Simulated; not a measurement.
# Geometry relaxation, with input and output: BPNH7 (part 1 of 2)

- system: BPNH7
- method: RKS B3LYP/def2-SVP

The input holds or restrains some coordinates. It belongs to a series of runs on one base structure; here: pulled along the bonds that form and break, towards end A. Figures and captions count atoms from 1; the log counts them from 0 in places.

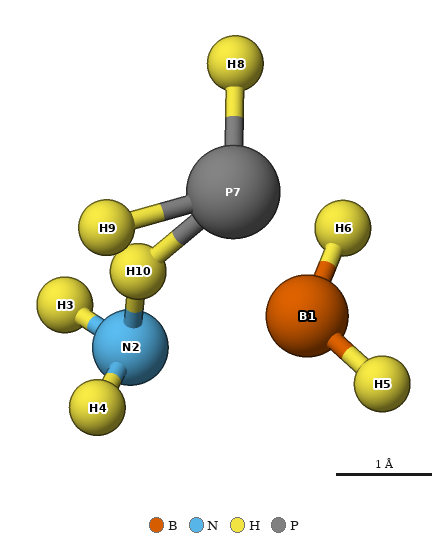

**Figure 1.** The starting structure (ball-and-stick view, seen at a tilt; atoms are numbered from 1 in the order of the input). Bond lengths as drawn: B–H 1.19 Å, H–N 1.06 to 1.15 Å and H–P 1.42 to 1.43 Å.

## The input
```yaml
crystal:
  periodic: [false, false, false]
  atoms:
    - { symbol: B, position_ang: [0.0, 0.0, 0.0] }
    - { symbol: "N", position_ang: [0.0, 0.0, 1.9] }
    - { symbol: H, position_ang: [-0.877, -0.2713, 2.43] }
    - { symbol: H, position_ang: [0.877, 0.2713, 2.43] }
    - { symbol: H, position_ang: [1.0305, 0.0, -0.595] }
    - { symbol: H, position_ang: [-1.0305, 0.0, -0.595] }
    - { symbol: P, position_ang: [-0.2764, 2.079, 0.6969] }
    - { symbol: H, position_ang: [-1.5961, 2.5082, 0.396] }
    - { symbol: H, position_ang: [-0.0678, 2.1402, 2.1001] }
    - { symbol: H, position_ang: [-0.1504, 1.1309, 1.7636] }
basis:
  gaussian: { orbitals: def2-SVP }
hamiltonian:
  xc: b3lyp
relax:
  f_tol: 0.15
  max_steps: 25
  restrain:
    - { distance: [0, 6], at: 3.11, k: 30.0 }
    - { distance: [9, 1], at: 2.26, k: 30.0 }
    - { distance: [0, 1], at: 1.55, k: 30.0 }
    - { distance: [9, 6], at: 1.42, k: 30.0 }
output:
  orbitals: {}
```

Hardware: 1 thread of Arm Neoverse V1, 24 GiB of memory available, shared host.

Command:
```bash
dft run input.yaml --threads 1 --pin off --max-ram 2048MiB --backend cpu --events-out ev --progress --plain --runs-dir out
```

## Output
```
The last accepted step is kept in [file] (removed where the run ends without a failure and the disk answers)
Engine: dft, aarch64-unknown-linux-gnu
Functional definition: B3LYP
  parameter a0 = 0.2
  parameter ax = 0.72
  parameter ac = 0.81
  exchange = (1 - a0 - ax)*slater_x + ax*b88_x + a0*exact_x
  correlation = (1 - ac)*vwn_rpa_c + ac*lyp_c
887 factors; integrals over basis functions are off by at most 4.5e-4 eV
mean field evaluation 1: about -11555.1782 eV, gradient 4.6e1 eV
mean field evaluation 2: about -11548.0822 eV, gradient 7.2e1 eV
mean field evaluation 4: about -11559.9049 eV, gradient 2.8e0 eV
mean field evaluation 8: about -11559.9518 eV, gradient 3.6e-2 eV
mean field evaluation 16: about -11559.9518 eV, gradient 2.6e-5 eV
mean field -11559.95181239 eV, -424.8203934887 hartree, gradient 2.6e-5 eV, S^2 0.000000; 0 other end points of the search recorded, 0 dependent functions left out
the calculation of the forces begins
reference -11559.95204748 eV, -424.8204021281 hartree; 17, 17 occupied and 64, 64 virtual orbitals, 887 factors
relax step   1: F+E_penalty+E_count = -11559.95181239 eV  Δ(F+E_penalty+E_count) = +0.000e0 eV  max|allowed force component| = 7.084e0 eV/Å  E_restraint = 32.50406069 eV  max|allowed force component, restraints' pulls added| = 3.476e1 eV/Å  Δτ_max = 0.0000 Å  (25 SCF iters, accepted)
  distance B 0 - P 6 = 2.2100 Å
  distance H 9 - N 1 = 1.1490 Å
  distance B 0 - N 1 = 1.9000 Å
  distance H 9 - P 6 = 1.4327 Å
these checks for a lower state are left out or cut short: starts, cluster_reference, orbital_swaps, neighbouring_geometries, increment
887 factors; integrals over basis functions are off by at most 7.9e-4 eV
mean field -11560.36339108 eV, -424.8355187264 hartree, gradient 2.0e-5 eV, S^2 0.000000; 0 other end points of the search recorded, 0 dependent functions left out
[... from here on the field's lines of each further geometry are left out, up to the last ...]
relax step   2: F+E_penalty+E_count = -11560.36339108 eV  Δ(F+E_penalty+E_count) = -4.116e-1 eV  max|allowed force component| = 4.455e0 eV/Å  E_restraint = 17.01539179 eV  max|allowed force component, restraints' pulls added| = 2.518e1 eV/Å  Δτ_max = 0.1948 Å  (35 SCF iters, accepted)
relax step   3: F+E_penalty+E_count = -11560.73813623 eV  Δ(F+E_penalty+E_count) = -3.747e-1 eV  max|allowed force component| = 2.927e0 eV/Å  E_restraint = 5.76783193 eV  max|allowed force component, restraints' pulls added| = 1.368e1 eV/Å  Δτ_max = 0.1950 Å  (33 SCF iters, accepted)
relax step   4: F+E_penalty+E_count = -11561.79131920 eV  Δ(F+E_penalty+E_count) = -1.053e0 eV  max|allowed force component| = 2.799e0 eV/Å  E_restraint = 0.39686351 eV  max|allowed force component, restraints' pulls added| = 3.643e0 eV/Å  Δτ_max = 0.1939 Å  (33 SCF iters, accepted)
relax step   5: F+E_penalty+E_count = -11563.25387312 eV  Δ(F+E_penalty+E_count) = -1.463e0 eV  max|allowed force component| = 1.931e0 eV/Å  E_restraint = 0.07088185 eV  max|allowed force component, restraints' pulls added| = 1.931e0 eV/Å  Δτ_max = 0.1947 Å  (29 SCF iters, accepted)
relax step   6: F+E_penalty+E_count = -11564.04488007 eV  Δ(F+E_penalty+E_count) = -7.910e-1 eV  max|allowed force component| = 2.212e0 eV/Å  E_restraint = 0.06478169 eV  max|allowed force component, restraints' pulls added| = 1.857e0 eV/Å  Δτ_max = 0.1955 Å  (26 SCF iters, accepted)
relax step   7: F+E_penalty+E_count = -11564.73806736 eV  Δ(F+E_penalty+E_count) = -6.932e-1 eV  max|allowed force component| = 2.175e0 eV/Å  E_restraint = 0.07783485 eV  max|allowed force component, restraints' pulls added| = 1.372e0 eV/Å  Δτ_max = 0.1950 Å  (27 SCF iters, accepted)
relax step   8: F+E_penalty+E_count = -11565.18145667 eV  Δ(F+E_penalty+E_count) = -4.434e-1 eV  max|allowed force component| = 2.093e0 eV/Å  E_restraint = 0.08487537 eV  max|allowed force component, restraints' pulls added| = 6.819e-1 eV/Å  Δτ_max = 0.1949 Å  (27 SCF iters, accepted)
relax step   9: F+E_penalty+E_count = -11565.35761320 eV  Δ(F+E_penalty+E_count) = -1.762e-1 eV  max|allowed force component| = 2.295e0 eV/Å  E_restraint = 0.08445997 eV  max|allowed force component, restraints' pulls added| = 4.626e-1 eV/Å  Δτ_max = 0.2000 Å  (26 SCF iters, accepted)
relax step  10: F+E_penalty+E_count = -11565.46815249 eV  Δ(F+E_penalty+E_count) = -1.105e-1 eV  max|allowed force component| = 2.281e0 eV/Å  E_restraint = 0.10151846 eV  max|allowed force component, restraints' pulls added| = 2.794e-1 eV/Å  Δτ_max = 0.1999 Å  (27 SCF iters, accepted)
relax step  11: F+E_penalty+E_count = -11565.52320712 eV  Δ(F+E_penalty+E_count) = -5.505e-2 eV  max|allowed force component| = 2.337e0 eV/Å  E_restraint = 0.11159174 eV  max|allowed force component, restraints' pulls added| = 1.768e-1 eV/Å  Δτ_max = 0.1997 Å  (26 SCF iters, accepted)
relax step  12: F+E_penalty+E_count = -11565.54328703 eV  Δ(F+E_penalty+E_count) = -2.008e-2 eV  max|allowed force component| = 2.435e0 eV/Å  E_restraint = 0.11221566 eV  max|allowed force component, restraints' pulls added| = 1.855e-1 eV/Å  Δτ_max = 0.1995 Å  (26 SCF iters, accepted)
the calculation of the forces begins
reference -11565.55030598 eV, -425.0261343332 hartree; 17, 17 occupied and 64, 64 virtual orbitals, 887 factors
relax step  13: F+E_penalty+E_count = -11565.55005671 eV  Δ(F+E_penalty+E_count) = -6.770e-3 eV  max|allowed force component| = 2.435e0 eV/Å  E_restraint = 0.11003878 eV  max|allowed force component, restraints' pulls added| = 1.037e-1 eV/Å  Δτ_max = 0.0936 Å  (27 SCF iters, accepted)
```

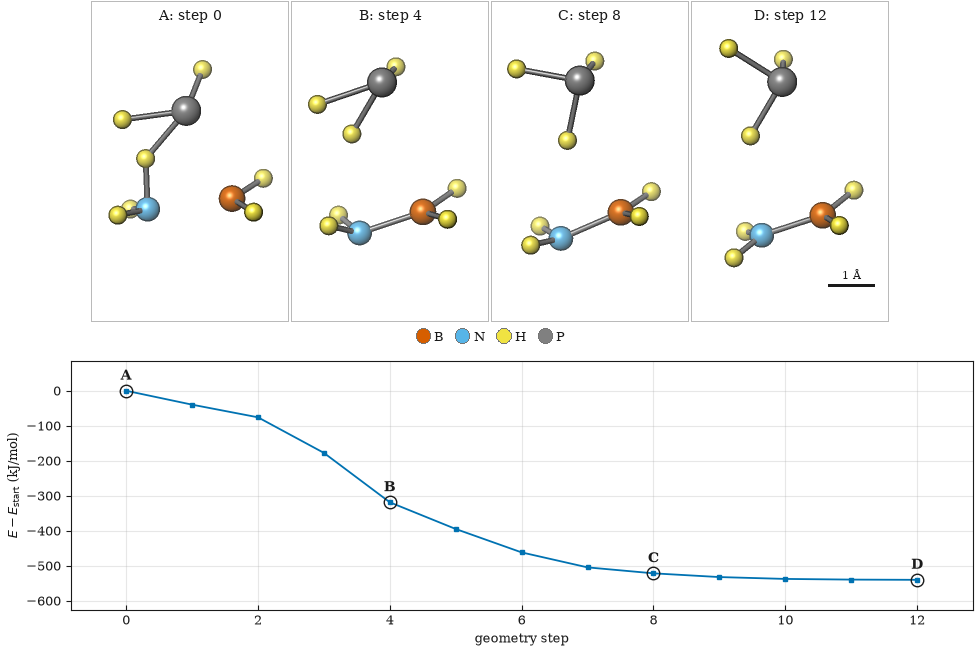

**Figure 2.** Frames of the restrained relaxation (ball-and-stick view, seen on its broad side) above the curves, on which the letters mark them (the first geometry is step 0 here and step 1 in the log).

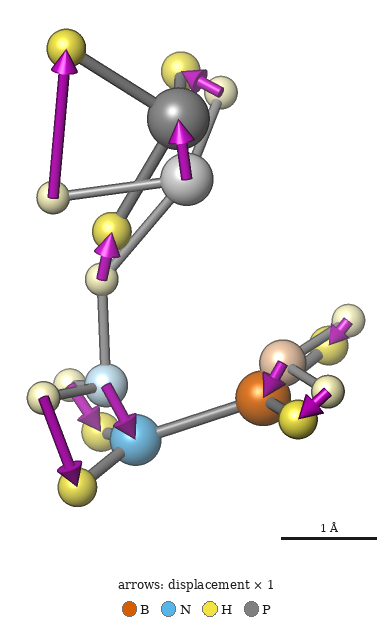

**Figure 3.** Start (faint) and end (solid) with the displacements as pink arrows, at true length (ball-and-stick view, seen on its broad side). The two geometries are laid on each other by the best rigid fit. The atom that moves furthest after the best rigid fit is H9 (1.65 Å). Largest moves by element: H 1.65 Å, N 0.67 Å, P 0.66 Å, B 0.43 Å. Among the contacts that change: N2–H10 1.149 → 2.274 Å, B1–N2 1.900 → 1.466 Å, N2–H3 1.060 → 1.013 Å, B1–H5 1.190 → 1.205 Å. Bonds break: N2–H10 (1.15 → 2.27 Å). Among the angles that change: H9–P7–H10 43.9° → 94.9°, H8–P7–H10 116.1° → 94.0°, H8–P7–H9 109.4° → 93.4°. Over 12 geometry steps the energy falls by 540.1 kJ/mol. The largest force component goes from 7.1 to 2.4 eV/Å. (Atoms are counted from 1 in the order of the input.)

```
  distance B 0 - P 6 = 3.1172 Å
  distance H 9 - N 1 = 2.2742 Å
  distance B 0 - N 1 = 1.4659 Å
  distance H 9 - P 6 = 1.4242 Å
887 factors; integrals over basis functions are off by at most 9.9e-4 eV
mean field -11565.55005671 eV, -425.0261251728 hartree, gradient 1.2e-5 eV, S^2 0.000000; 1 other end points of the search recorded, 0 dependent functions left out
the calculation of the forces begins
reference -11565.55030598 eV, -425.0261343332 hartree; 17, 17 occupied and 64, 64 virtual orbitals, 887 factors
Total energy: -11565.55030598 eV, -425.0261343332 hartree
Atom 0 at     0.128174    -0.295418     0.226353 Å, force     0.046438    -0.883417     2.373653 eV/Å
Atom 1 at     0.072999    -0.642489     1.649551 Å, force     0.155219     0.151120    -2.434926 eV/Å
Atom 2 at    -0.789261    -0.850614     2.138604 Å, force    -0.023212     0.039141     0.003896 eV/Å
Atom 3 at     0.907735    -0.782987     2.206532 Å, force    -0.005490    -0.010924     0.002911 eV/Å
Atom 4 at     1.211728    -0.150619    -0.279925 Å, force    -0.024547     0.019252    -0.003696 eV/Å
Atom 5 at    -0.902641    -0.180603    -0.383889 Å, force    -0.037205    -0.016343    -0.002908 eV/Å
Atom 6 at    -0.412509     2.731758     0.737299 Å, force    -0.049053     0.396479     0.029276 eV/Å
Atom 7 at    -1.836336     2.706606     0.862467 Å, force    -0.000115    -0.012047     0.010144 eV/Å
Atom 8 at    -0.252625     3.710328     1.773537 Å, force    -0.000551    -0.026506    -0.051692 eV/Å
Atom 9 at    -0.217963     1.612339     1.596071 Å, force    -0.061484     0.343246     0.073341 eV/Å
Dipole moment:    -0.066478    -0.186629     0.505031 e Å
```

## Trajectory as extended XYZ (Å, eV, eV/Å), 13 frames, from step=1 to step=13
```
10
Properties=species:S:1:pos:R:3:forces:R:3 step=1 energy=-11559.95181
B     0.0000    0.0000    0.0000   -0.3837   3.3338   2.3327
N     0.0000    0.0000    1.9000    0.6250  -1.9551   0.4364
H    -0.8770   -0.2713    2.4300    1.7789  -0.1547  -0.3100
H     0.8770    0.2713    2.4300   -0.9547  -1.9896  -0.1992
H     1.0305    0.0000   -0.5950    0.5143  -0.6332   0.4553
H    -1.0305    0.0000   -0.5950   -0.5478  -1.1739   0.3508
P    -0.2764    2.0790    0.6969    0.9761   5.7556  -7.0841
H    -1.5961    2.5082    0.3960   -0.1805  -0.0926   0.8321
H    -0.0678    2.1402    2.1001   -0.6393   1.8555   0.3032
H    -0.1504    1.1309    1.7636   -1.1883  -4.9459   2.8828
10
Properties=species:S:1:pos:R:3:forces:R:3 step=2 energy=-11560.36339
B     0.0131   -0.1266    0.0396   -0.2961   2.8970   2.9427
N     0.0305   -0.1559    1.8565    0.3626  -0.6315  -0.1256
H    -0.8598   -0.2834    2.4241    1.7527  -0.2743  -0.8799
H     0.8634    0.2412    2.4207   -1.5303  -1.8046  -1.1051
H     1.0344   -0.0089   -0.5872    0.2619  -0.6620   0.5591
H    -1.0290   -0.0149   -0.5852    0.0077  -0.9513   0.7401
P    -0.2739    2.2738    0.7008    1.9827   3.2989  -4.4548
H    -1.6109    2.5152    0.4022   -1.0192  -0.0553   0.9643
H    -0.0756    2.1685    2.1069   -0.5081   1.6819   1.0483
H    -0.1830    1.2494    1.7480   -1.0138  -3.4988   0.3109
```

The B3LYP/def2-SVP relaxation behind this (10 atoms in its input) took 46 s (wall time) on one thread of Arm Neoverse V1. The machine was shared, so the time is rough. The program was a development build.
